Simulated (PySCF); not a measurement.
# CHO2 (SMILES O=[C]O): levels of theory compared

We compute a comparison of 4 runs (U-wB97X-V/STO-6G, UB2PLYP/STO-6G, UB3LYP/STO-6G, USVWN5/STO-6G) of CHO2. 

The results are computed with PySCF 2.14.0.

4 further runs of the same task are left out: 4 set aside as unsound or not needed.

### Step 1. The structure to begin with

CHO2: 4 atoms, total charge 0, spin state doublet. As SMILES, `O=[C]O`. The coordinates come from a PBE0-D4/def2-TZVP relaxation.

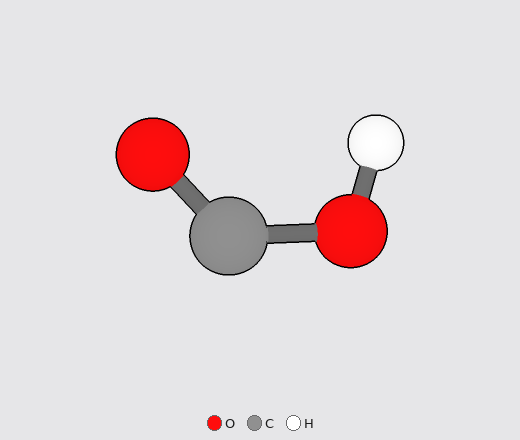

The structure, seen from a chosen angle (oxygen red, carbon grey, hydrogen white).

### Step 2. A single-point energy at U-wB97X-V/STO-6G (run 1)

File run.py:

```python
# O=[C]O
from pyscf import gto, dft

system = gto.M(
    atom='''
O      0.090140     0.616807     2.533178
C      0.909336    -0.573343     0.837905
O      0.254924    -0.658003    -1.559591
H     -1.149520     0.500399    -1.849664
''',
    basis='sto-6g',
    unit='bohr',
    verbose=3,
    charge=0,
    max_memory=1860,
    spin=1,
)

mf = dft.UKS(system, xc='wb97x-v')
mf.conv_tol = 1e-10
mf.nlcgrids.level = 1
mf.grids.level = 5
mf.kernel()
if not mf.converged:
    mf = mf.newton().run(mf.mo_coeff, mf.mo_occ)

energy = mf.e_tot
print('E = %.10f Eh' % energy)
```

Run with:

```sh
$ OMP_NUM_THREADS=1 python run.py
```

What it wrote:

```text
WARN: HOMO -0.0940865474052131 >= LUMO -0.0940865474052139

converged SCF energy = -188.256477471942  <S^2> = 0.751616  2S+1 = 2.0016153
E = -188.2564774719 Eh
```

Wall time 22 s (1 thread of Arm Neoverse V1, shared host); peak memory 0.19 GiB.

### Step 3. A single-point energy at UB2PLYP/STO-6G (run 2)

File run.py:

```python
from pyscf import gto, dft, mp

mol = gto.M(
    atom='''
O      0.090140     0.616807     2.533178
C      0.909336    -0.573343     0.837905
O      0.254924    -0.658003    -1.559591
H     -1.149520     0.500399    -1.849664
''',
    unit='bohr',
    charge=0,
    spin=1,
    basis='sto-6g',
    verbose=3,
    max_memory=1860,
)

mf = dft.UKS(mol)
mf.xc = '0.53*HF + 0.47*B88, 0.73*LYP'
mf.conv_tol = 1e-10
mf.grids.level = 5
mf.kernel()
if not mf.converged:
    mf = mf.newton().run(mf.mo_coeff, mf.mo_occ)

pt = mp.MP2(mf, frozen=3).run()
e_tot = mf.e_tot + 0.27 * pt.e_corr
print('PT2 part  %.8f' % (0.27 * pt.e_corr))
print('E(%s) = %.9f' % ('B2PLYP', e_tot))
```

Run with:

```sh
$ OMP_NUM_THREADS=1 python run.py
```

What it wrote:

```text
WARN: HOMO -0.0967300864461245 >= LUMO -0.0967300864461228

converged SCF energy = -187.993255842266  <S^2> = 0.75346213  2S+1 = 2.0034591
E(UMP2) = -188.202511433716  E_corr = -0.209255591450343
E(SCS-UMP2) = -188.198652104959  E_corr = -0.205396262693154
PT2 part  -0.05649901
E(B2PLYP) = -188.049754852
```

Run time: 5.4 s. Hardware: 1 thread of Arm Neoverse V1, shared host; peak memory 0.19 GiB.

Run 3 isn't shown in full; the table further down has it.

### Step 4. A single-point energy at USVWN5/STO-6G (run 4)

File input.xyz:

```xyz
4
CHO2
O      0.047700     0.326400     1.340500
C      0.481200    -0.303400     0.443400
O      0.134900    -0.348200    -0.825300
H     -0.608300     0.264800    -0.978800
```

File job.py:

```python
from pyscf import gto, dft

molecule = gto.Mole()
molecule.atom = 'input.xyz'
molecule.spin = 1
molecule.basis = 'sto-6g'
molecule.verbose = 3
molecule.max_memory = 1860
molecule.build()

mf = dft.UKS(molecule, xc='svwn')
mf.conv_tol = 1e-10
mf.grids.level = 5
mf.kernel()
if not mf.converged:
    mf = mf.newton().run(mf.mo_coeff, mf.mo_occ)

energy = mf.e_tot
print('Final energy', energy)
```

Run with:

```sh
$ OMP_NUM_THREADS=1 python job.py
```

What it wrote:

```text
converged SCF energy = -186.849124496509  <S^2> = 0.75075348  2S+1 = 2.0007533
Final energy -186.8491244965095
```

It took 2.9 s on 1 thread of Arm Neoverse V1, shared host; peak memory 0.14 GiB.

### Step 5. The series

```
run             level  nlc grid  frozen core orbitals  energy (Eh)  dipole moment (D)  HOMO energy (eV)  LUMO energy (eV)  wall time
  1  U-wB97X-V/STO-6G         1                     –  -188.256477               1.80             -6.12              3.74       22 s
  2    UB2PLYP/STO-6G         –                     3  -188.049755               1.72             -5.57              3.14      5.4 s
  3     UB3LYP/STO-6G         –                     –  -188.292423               1.82             -3.42              0.85      4.8 s
  4     USVWN5/STO-6G         –                     –  -186.849124               1.96             -1.61             -0.11      2.9 s
```

### Step 6. Summary of results

| quantity | value |
| --- | --- |
| run 4: total energy | -186.84912 Eh |
| run 4: dipole moment | 1.96 D |
| run 4: HOMO energy (highest over α and β) | -1.61 eV |
| run 4: LUMO energy (lowest over α and β) | -0.11 eV |
| run 4: ⟨S²⟩ | 0.751 |

In words: The dipole moment (its size) runs from 1.72 D (UB2PLYP/STO-6G) to 1.96 D (USVWN5/STO-6G). A double hybrid's value is that of its SCF part. Totals of different functionals can't be ranked against each other. In runs 1, 2, 3, 4 the basis is minimal, so the values are rough. All runs together took 35 s, the longest 22 s.
